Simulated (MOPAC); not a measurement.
## Frequency calculation of BSiPNH$_{7}$ (part 1 of 3)

System: BSiPNH$_{7}$.
Method: PM7, closed shell, dispersion built in (MOPAC 23.2.5).

The geometry was optimised with PM7.

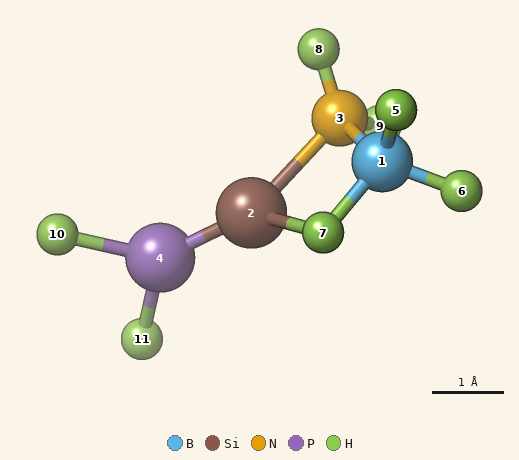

The structure as given in the input (ball-and-stick view, seen at a tilt; atoms are numbered from 1 in the order of the input).

The input (input.mop)
```
PM7 FORCE THERMO CHARGE=0 AUX(PRECISION=9) THREADS=1
frequencies of BH7NPSi

B     -0.246223 1     1.299554 1     1.091465 1
Si     0.160427 1    -0.245864 1    -0.437406 1
N     -0.233489 1    -0.275457 1     1.406215 1
P      0.461855 1    -1.162582 1    -1.624865 1
H      0.478617 1     2.023984 1     1.719984 1
H     -1.231397 1     1.936858 1     1.353205 1
H      0.032631 1     1.457152 1    -0.246481 1
H      0.490513 1    -0.600530 1     2.056373 1
H     -1.124762 1    -0.682836 1     1.709911 1
H      1.764756 1    -1.727018 1    -2.166430 1
H     -0.443774 1    -1.839613 1    -2.640172 1
```

Launched with:
```bash
mopac input.mop
```

Log
```
MOPAC v23.2.5
PM7 CALCULATION RESULTS

 *  PM7        - The PM7 Hamiltonian to be used
 *
 *
 *
 *                 CHARGE ON SYSTEM = 0
 *
 *
 *
 *  FORCE      - FORCE CALCULATION SPECIFIED
 *  THREADS=1  - MULTI-THREADING NOT USED
 *  AUX        - OUTPUT AUXILIARY INFORMATION
 *  THERMO     - THERMODYNAMIC QUANTITIES TO BE CALCULATED
PM7 FORCE THERMO CHARGE=0 AUX(PRECISION=9) THREADS=1
 frequencies of BH7NPSi

   ATOM   CHEMICAL          X               Y               Z
  NUMBER   SYMBOL      (ANGSTROMS)     (ANGSTROMS)     (ANGSTROMS)

     1       B         -0.24622300  *   1.29955400  *   1.09146500  *
     2      Si          0.16042700  *  -0.24586400  *  -0.43740600  *
     3       N         -0.23348900  *  -0.27545700  *   1.40621500  *
     4       P          0.46185500  *  -1.16258200  *  -1.62486500  *
     5       H          0.47861700  *   2.02398400  *   1.71998400  *
     6       H         -1.23139700  *   1.93685800  *   1.35320500  *
     7       H          0.03263100  *   1.45715200  *  -0.24648100  *
     8       H          0.49051300  *  -0.60053000  *   2.05637300  *
     9       H         -1.12476200  *  -0.68283600  *   1.70991100  *
    10       H          1.76475600  *  -1.72701800  *  -2.16643000  *
    11       H         -0.44377400  *  -1.83961300  *  -2.64017200  *

          CARTESIAN COORDINATES

    NO.       ATOM           X           Y           Z

     1         B         -0.2462      1.2996      1.0915
     2        Si          0.1604     -0.2459     -0.4374
     3         N         -0.2335     -0.2755      1.4062
     4         P          0.4619     -1.1626     -1.6249
     5         H          0.4786      2.0240      1.7200
     6         H         -1.2314      1.9369      1.3532
     7         H          0.0326      1.4572     -0.2465
     8         H          0.4905     -0.6005      2.0564
     9         H         -1.1248     -0.6828      1.7099
    10         H          1.7648     -1.7270     -2.1664
    11         H         -0.4438     -1.8396     -2.6402

           Empirical Formula: H7 N B Si P  =    11 atoms

      MOLECULAR POINT GROUP   :   Cs

      RHF CALCULATION, NO. OF DOUBLY OCCUPIED LEVELS = 12

          HEAT OF FORMATION =    -157.974570 KCALS/MOLE

          CARTESIAN COORDINATE DERIVATIVES

   NUMBER  ATOM         X            Y            Z

     1       B      0.008237     0.002491    -0.004429
     2      Si      0.003360    -0.000157    -0.001358
     3       N      0.002771     0.000497     0.000359
     4       P     -0.001149    -0.003132     0.007655
     5       H     -0.003295     0.000150    -0.002473
     6       H     -0.001310    -0.001467     0.003601
     7       H     -0.001434     0.002635     0.002115
     8       H     -0.002073    -0.001832     0.003097
     9       H     -0.000692    -0.002044    -0.003155
    10       H     -0.001419     0.001560    -0.000810
    11       H     -0.002999     0.001297    -0.004603

 DIPOLE           X         Y         Z       TOTAL
 POINT-CHG.    -0.170     1.722     0.000     1.730
 HYBRID         0.080     0.423     0.000     0.431
 SUM           -0.090     2.145     0.000     2.147

          GRADIENT NORM =   0.01734

          MOLECULAR WEIGHT =   90.93

          ROTATIONAL CONSTANTS IN CM(-1)

          A =    0.57586819   B =    0.08398702   C =    0.07697993

           PRINCIPAL MOMENTS OF INERTIA IN UNITS OF 10**(-40)*GRAM-CM**2

          A =       48.6097   B =      333.2985   C =      363.6370

          ORIENTATION OF MOLECULE IN FORCE CALCULATION

    NO.       ATOM         X         Y         Z

     1          B      -2.2038   -0.1585    0.0000
     2         Si       0.0077   -0.1585    0.0000
     3          N      -1.3185    1.1816    0.0000
     4          P       1.5246   -0.3593   -0.0000
     5          H      -3.0113   -0.3220   -0.8755
     6          H      -3.0113   -0.3220    0.8756
     7          H      -1.3378   -1.2275    0.0001
     8          H      -1.4077    1.7821   -0.8270
     9          H      -1.4077    1.7821    0.8270
    10          H       2.5330   -0.4769   -1.1309
    11          H       2.5331   -0.4769    1.1307

    FIRST DERIVATIVES WILL BE USED IN THE CALCULATION OF SECOND DERIVATIVES

          ESTIMATED TIME TO COMPLETE CALCULATION =        0.26 SECONDS

    FOR POINT-GROUP Cs   THERE ARE   2 UNIQUE SYMMETRY FUNCTIONS.

 STEP:   1 TIME =     0.01 SECS, INTEGRAL =      0.01 TIME LEFT: 172799.99
 STEP:   2 TIME =     0.00 SECS, INTEGRAL =      0.01 TIME LEFT: 172799.98
 STEP:   3 TIME =     0.00 SECS, INTEGRAL =      0.02 TIME LEFT: 172799.98
 STEP:   4 TIME =     0.01 SECS, INTEGRAL =      0.02 TIME LEFT: 172799.97
 STEP:   5 TIME =     0.00 SECS, INTEGRAL =      0.03 TIME LEFT: 172799.97
 STEP:   6 TIME =     0.00 SECS, INTEGRAL =      0.03 TIME LEFT: 172799.96
 STEP:   7 TIME =     0.01 SECS, INTEGRAL =      0.04 TIME LEFT: 172799.96
 STEP:   8 TIME =     0.00 SECS, INTEGRAL =      0.04 TIME LEFT: 172799.95
 STEP:   9 TIME =     0.00 SECS, INTEGRAL =      0.05 TIME LEFT: 172799.95
 STEP:  10 TIME =     0.01 SECS, INTEGRAL =      0.05 TIME LEFT: 172799.94
 STEP:  11 TIME =     0.00 SECS, INTEGRAL =      0.06 TIME LEFT: 172799.94
 STEP:  12 TIME =     0.00 SECS, INTEGRAL =      0.06 TIME LEFT: 172799.93
 STEP:  13 TIME =     0.00 SECS, INTEGRAL =      0.07 TIME LEFT: 172799.93
 STEP:  14 TIME =     0.01 SECS, INTEGRAL =      0.07 TIME LEFT: 172799.92
 STEP:  15 TIME =     0.00 SECS, INTEGRAL =      0.08 TIME LEFT: 172799.92
 STEP:  16                       INTEGRAL =      0.08 TIME LEFT: 172799.92
 STEP:  17                       INTEGRAL =      0.08 TIME LEFT: 172799.92
 STEP:  18                       INTEGRAL =      0.08 TIME LEFT: 172799.92
 STEP:  19 TIME =     0.01 SECS, INTEGRAL =      0.09 TIME LEFT: 172799.91
 STEP:  20 TIME =     0.00 SECS, INTEGRAL =      0.09 TIME LEFT: 172799.91
 STEP:  21 TIME =     0.00 SECS, INTEGRAL =      0.09 TIME LEFT: 172799.90
 STEP:  22 TIME =     0.00 SECS, INTEGRAL =      0.10 TIME LEFT: 172799.90
 STEP:  23 TIME =     0.01 SECS, INTEGRAL =      0.11 TIME LEFT: 172799.89
 STEP:  24 TIME =     0.00 SECS, INTEGRAL =      0.11 TIME LEFT: 172799.89
 STEP:  25                       INTEGRAL =      0.11 TIME LEFT: 172799.89
 STEP:  26                       INTEGRAL =      0.11 TIME LEFT: 172799.89
 STEP:  27                       INTEGRAL =      0.11 TIME LEFT: 172799.89
 STEP:  28 TIME =     0.00 SECS, INTEGRAL =      0.11 TIME LEFT: 172799.88
 STEP:  29 TIME =     0.00 SECS, INTEGRAL =      0.12 TIME LEFT: 172799.88
 STEP:  30 TIME =     0.01 SECS, INTEGRAL =      0.12 TIME LEFT: 172799.87
 STEP:  31                       INTEGRAL =      0.12 TIME LEFT: 172799.87
 STEP:  32                       INTEGRAL =      0.12 TIME LEFT: 172799.87
 STEP:  33                       INTEGRAL =      0.12 TIME LEFT: 172799.87

(To convert to Hartree/Bohr^2, multiply by (10^(-21) x N x a0^2)/(4.184 x 627.51) =  0.0642)

           FORCE MATRIX IN MILLIDYNES/ANGSTROM

                  B  1      Si  2       N  3       P  4       H  5       H  6
 ------------------------------------------------------------------------------
     B    1   8.441389
    Si    2   1.387963  10.828791
     N    3   2.429243   2.482753  10.222134
     P    4   0.152541   5.994915   0.245283  10.057044
     H    5   3.286838   0.128482   0.351226   0.012661   3.646554
     H    6   3.286580   0.128557   0.350720   0.012387   0.104274   3.646554
     H    7   1.325473   1.084745   0.504684   0.180641   0.148376   0.148337
     H    8   0.492401   0.466495   3.618800   0.050766   0.028432   0.031056
     H    9   0.492155   0.466402   3.618950   0.050647   0.031408   0.028890
     H   10   0.056073   0.648327   0.124970   2.506466   0.003176   0.010126
     H   11   0.056318   0.648161   0.125466   2.506790   0.010145   0.003190

                  H  7       H  8       H  9       H 10       H 11
 ------------------------------------------------------------------
     H    7   2.340490
     H    8   0.043525   4.293737
     H    9   0.043703   0.639600   4.293737
     H   10   0.082612   0.018625   0.027040   3.051583
     H   11   0.082834   0.027222   0.018772   0.430892   3.051583

          HEAT OF FORMATION =    -157.974570 KCALS/MOLE

          ZERO POINT ENERGY      47.690 KCAL/MOL

           NORMAL COORDINATE ANALYSIS (Total motion = 1 Angstrom)

   Root No.       1         2         3         4         5         6         7         8

                 1 A"      1 A'      2 A"      2 A'      3 A"      3 A'      4 A'      5 A'

                 152.9     244.3     383.1     471.0     555.0     592.6     664.7     738.4

   x  B    1   -0.0000    0.0266    0.0000    0.1315    0.0000   -0.0299    0.0597   -0.0227
   y  B    1   -0.0000   -0.0594    0.0000   -0.0479   -0.0000   -0.0371    0.0021   -0.0042
   z  B    1   -0.0453   -0.0000    0.0170   -0.0000    0.0246   -0.0000   -0.0000    0.0000
   x Si    2    0.0000    0.0213   -0.0000   -0.0315   -0.0000    0.0024   -0.0022    0.0086
   y Si    2    0.0000    0.0985   -0.0000   -0.0033   -0.0000    0.0304   -0.0094    0.0250
   z Si    2    0.0585   -0.0000   -0.0369    0.0000   -0.0090   -0.0000    0.0000   -0.0000
   x  N    3    0.0000   -0.0535    0.0000    0.0628   -0.0000    0.0751   -0.0113    0.0348
   y  N    3    0.0000    0.0093    0.0000    0.0344   -0.0000   -0.0544    0.0263   -0.0283
   z  N    3    0.0024    0.0000    0.0218   -0.0000   -0.0047   -0.0000   -0.0000   -0.0000
   x  P    4   -0.0000   -0.0002    0.0000   -0.0580    0.0000   -0.0182    0.0012   -0.0200
   y  P    4   -0.0000   -0.0582    0.0000    0.0103    0.0000    0.0189   -0.0040   -0.0304
   z  P    4   -0.0286    0.0000    0.0087    0.0000    0.0001    0.0000   -0.0000    0.0000
   x  H    5    0.1115    0.0325    0.1003    0.1704    0.0732   -0.1114   -0.2334   -0.0236
   y  H    5   -0.0331   -0.1043   -0.0381   -0.0894   -0.0633    0.0525   -0.0521    0.0168
   z  H    5   -0.1433    0.0024   -0.0713   -0.0308   -0.0332    0.0599    0.2799   -0.0005
   x  H    6   -0.1115    0.0325   -0.1003    0.1704   -0.0732   -0.1114   -0.2334   -0.0236
   y  H    6    0.0331   -0.1043    0.0381   -0.0894    0.0633    0.0525   -0.0521    0.0168
   z  H    6   -0.1433   -0.0024   -0.0713    0.0308   -0.0332   -0.0599   -0.2798    0.0005
   x  H    7    0.0000    0.0399    0.0000    0.0521    0.0000   -0.0800    0.0279    0.0396
   y  H    7    0.0000    0.0030    0.0000   -0.0838    0.0000   -0.0115   -0.0154    0.0083
   z  H    7    0.1669   -0.0000    0.2179   -0.0000    0.1463   -0.0000    0.0000    0.0000
   x  H    8    0.0441   -0.1095   -0.0422    0.0442    0.0233    0.0698   -0.0173    0.0387
   y  H    8    0.0014    0.0007    0.0328    0.0255   -0.0348   -0.0498    0.0186   -0.0220
   z  H    8   -0.0015    0.0006    0.0524   -0.0034   -0.0352   -0.0021   -0.0018    0.0000
   x  H    9   -0.0441   -0.1095    0.0422    0.0442   -0.0233    0.0698   -0.0173    0.0387
   y  H    9   -0.0014    0.0007   -0.0328    0.0255    0.0348   -0.0498    0.0186   -0.0220
   z  H    9   -0.0015   -0.0006    0.0524    0.0034   -0.0352    0.0021    0.0018   -0.0000
   x  H   10   -0.0722   -0.0073    0.0281   -0.0524    0.0512   -0.0340    0.0064    0.0332
   y  H   10   -0.0376   -0.1218   -0.1340    0.0111    0.2444   -0.1341    0.0388    0.3393
   z  H   10   -0.0888   -0.0003    0.0484    0.0030    0.0214    0.0003    0.0000    0.0048
   x  H   11    0.0722   -0.0073   -0.0281   -0.0524   -0.0512   -0.0340    0.0064    0.0332
   y  H   11    0.0376   -0.1218    0.1340    0.0111   -0.2444   -0.1341    0.0388    0.3393
   z  H   11   -0.0888    0.0003    0.0484   -0.0030    0.0214   -0.0003   -0.0000   -0.0048

   Root No.       9        10        11        12        13        14        15        16

                 4 A"      5 A"      6 A"      6 A'      7 A'      7 A"      8 A'      8 A"

                 757.8     804.6     846.5     858.1     904.4     906.5     994.6    1040.2

   x  B    1    0.0000   -0.0000   -0.0000    0.0666    0.0037    0.0000   -0.0716    0.0000
   y  B    1    0.0000    0.0000   -0.0000    0.0082    0.0930    0.0000   -0.1028    0.0000
   z  B    1    0.0462   -0.0080   -0.0251   -0.0000   -0.0000    0.0023    0.0000    0.0537
   x Si    2    0.0000    0.0000   -0.0000    0.0196    0.0639    0.0000    0.0820    0.0000
   y Si    2    0.0000    0.0000   -0.0000   -0.0017   -0.0071    0.0000   -0.0341    0.0000
   z Si    2    0.0003    0.0212   -0.0052   -0.0000   -0.0000    0.0221   -0.0000    0.0002
   x  N    3    0.0000    0.0000    0.0000   -0.0344   -0.0275   -0.0000    0.0242   -0.0000
   y  N    3    0.0000    0.0000    0.0000   -0.0395   -0.0481   -0.0000    0.1093   -0.0000
   z  N    3    0.0032    0.0101    0.0006    0.0000    0.0000   -0.0469   -0.0000   -0.0482
   x  P    4   -0.0000   -0.0000    0.0000   -0.0183   -0.0539   -0.0000   -0.0473   -0.0000
   y  P    4   -0.0000   -0.0000    0.0000    0.0018    0.0102   -0.0000    0.0076    0.0000
   z  P    4   -0.0002   -0.0339    0.0067    0.0000    0.0000   -0.0091    0.0000   -0.0002
   x  H    5    0.1279   -0.0299   -0.1016    0.0078    0.0315    0.0052   -0.0631    0.0560
   y  H    5    0.1498    0.0495    0.2237    0.2832   -0.1831    0.0285    0.0636    0.1343
   z  H    5   -0.1124    0.0119    0.0306   -0.0016    0.0284   -0.0098   -0.0355   -0.0278
   x  H    6   -0.1279    0.0299    0.1016    0.0078    0.0315   -0.0052   -0.0631   -0.0560
   y  H    6   -0.1498   -0.0495   -0.2237    0.2832   -0.1831   -0.0285    0.0636   -0.1343
   z  H    6   -0.1124    0.0119    0.0306    0.0016   -0.0284   -0.0098    0.0355   -0.0278
   x  H    7   -0.0000    0.0000    0.0000   -0.0173    0.0812    0.0000    0.0223   -0.0000
   y  H    7   -0.0000    0.0000    0.0000   -0.0263    0.0708    0.0000    0.0385   -0.0000
   z  H    7   -0.1500    0.0283    0.2540    0.0000   -0.0000    0.0058   -0.0000   -0.0143
   x  H    8   -0.0760    0.0590   -0.0238   -0.1015    0.0608   -0.2836   -0.1528    0.2049
   y  H    8   -0.1140   -0.0448   -0.0375   -0.0479   -0.0236    0.1478    0.0687    0.1898
   z  H    8   -0.0788   -0.0336   -0.0273   -0.0010    0.0022    0.1102    0.0110    0.0821
   x  H    9    0.0760   -0.0591    0.0238   -0.1015    0.0608    0.2836   -0.1528   -0.2049
   y  H    9    0.1140    0.0448    0.0375   -0.0479   -0.0236   -0.1478    0.0687   -0.1898
   z  H    9   -0.0788   -0.0336   -0.0273    0.0010   -0.0022    0.1102   -0.0109    0.0821
   x  H   10   -0.0063    0.2252   -0.0328   -0.0084   -0.0238    0.0535    0.0043    0.0007
   y  H   10   -0.0129   -0.0504    0.0301    0.0040   -0.0515    0.0556   -0.0011    0.0022
   z  H   10   -0.0051    0.2052   -0.0314    0.0033    0.0164    0.0424    0.0262    0.0006
   x  H   11    0.0063   -0.2252    0.0328   -0.0084   -0.0238   -0.0535    0.0043   -0.0007
   y  H   11    0.0129    0.0504   -0.0301    0.0040   -0.0515   -0.0556   -0.0011   -0.0022
   z  H   11   -0.0051    0.2052   -0.0314   -0.0033   -0.0164    0.0424   -0.0262    0.0006

   Root No.      17        18        19        20        21        22        23        24

                 9 A'     10 A'     11 A'     12 A'     13 A'      9 A"     14 A'     10 A"

                1118.9    1337.9    1348.4    1621.4    1928.5    2239.0    2285.8    2556.2

   x  B    1    0.0011   -0.0130   -0.0096    0.0034    0.0333    0.0000   -0.0005   -0.0000
   y  B    1   -0.0434    0.0035   -0.0002   -0.0054   -0.0393   -0.0000    0.0002   -0.0000
   z  B    1   -0.0000   -0.0000   -0.0000    0.0000   -0.0000    0.0001   -0.0000   -0.0568
   x Si    2    0.0076   -0.0178    0.0002   -0.0001   -0.0121   -0.0000    0.0036    0.0000
   y Si    2    0.0019    0.0009   -0.0015   -0.0007   -0.0079   -0.0000   -0.0003   -0.0000
   z Si    2   -0.0000    0.0000   -0.0000    0.0000   -0.0000   -0.0025   -0.0000   -0.0001
   x  N    3   -0.0534    0.0143    0.0072    0.0038   -0.0010   -0.0000   -0.0005    0.0000
   y  N    3    0.0132   -0.0084   -0.0024   -0.0465   -0.0120   -0.0000    0.0004   -0.0000
   z  N    3    0.0000    0.0000   -0.0000    0.0000    0.0000    0.0003   -0.0000    0.0021
   x  P    4   -0.0049   -0.0041    0.0090    0.0003    0.0013   -0.0000    0.0171    0.0000
   y  P    4   -0.0001    0.0016   -0.0008    0.0000   -0.0004   -0.0000   -0.0021    0.0000
   z  P    4    0.0000    0.0000    0.0000   -0.0000   -0.0000   -0.0201    0.0000   -0.0000
   x  H    5   -0.0162   -0.0127   -0.0091   -0.0024    0.0150   -0.0002    0.0002    0.3054
   y  H    5    0.0809    0.0353    0.0220    0.0039    0.0002   -0.0001   -0.0001    0.0639
   z  H    5   -0.0076    0.0022    0.0010    0.0023    0.0059   -0.0003    0.0008    0.3146
   x  H    6   -0.0162   -0.0127   -0.0091   -0.0024    0.0150    0.0002    0.0002   -0.3054
   y  H    6    0.0809    0.0353    0.0220    0.0039    0.0002    0.0001   -0.0001   -0.0639
   z  H    6    0.0076   -0.0022   -0.0010   -0.0023   -0.0060   -0.0003   -0.0008    0.3146
   x  H    7    0.0843    0.4107    0.2552   -0.0182   -0.1028    0.0000   -0.0036   -0.0000
   y  H    7   -0.0117    0.0496    0.0415   -0.0091    0.8217   -0.0000   -0.0049   -0.0000
   z  H    7   -0.0000   -0.0000   -0.0000    0.0000   -0.0000    0.0007   -0.0000   -0.0055
   x  H    8    0.3041   -0.0426   -0.0211   -0.0349    0.0100    0.0003    0.0003   -0.0044
   y  H    8    0.0490   -0.0040   -0.0017    0.3618   -0.0113   -0.0002   -0.0007    0.0136
   z  H    8   -0.0082    0.0049    0.0030    0.2747    0.0058   -0.0010    0.0016   -0.0196
   x  H    9    0.3041   -0.0426   -0.0211   -0.0349    0.0100   -0.0003    0.0003    0.0044
   y  H    9    0.0490   -0.0040   -0.0017    0.3618   -0.0113    0.0002   -0.0007   -0.0136
   z  H    9    0.0082   -0.0049   -0.0030   -0.2747   -0.0058   -0.0010   -0.0016   -0.0196
   x  H   10    0.0040    0.1315   -0.2379   -0.0012    0.0039   -0.3451   -0.3056   -0.0003
   y  H   10   -0.0079   -0.0529    0.0098    0.0007    0.0108    0.0408    0.0370   -0.0000
   z  H   10    0.0063    0.1209   -0.2010   -0.0015    0.0079    0.3408    0.3726    0.0002
   x  H   11    0.0040    0.1315   -0.2379   -0.0012    0.0039    0.3451   -0.3056    0.0003
   y  H   11   -0.0079   -0.0529    0.0098    0.0007    0.0107   -0.0408    0.0370    0.0000
   z  H   11   -0.0063   -0.1209    0.2010    0.0015   -0.0079    0.3408   -0.3726    0.0002

   Root No.      25        26        27

                15 A'     11 A"     16 A'

                2575.2    2685.8    2747.9
```

The MOPAC run behind this (11 atoms in its input) needed 0.16 s on one thread of Intel Xeon 6975P-C (Granite Rapids). The host was shared with other jobs.
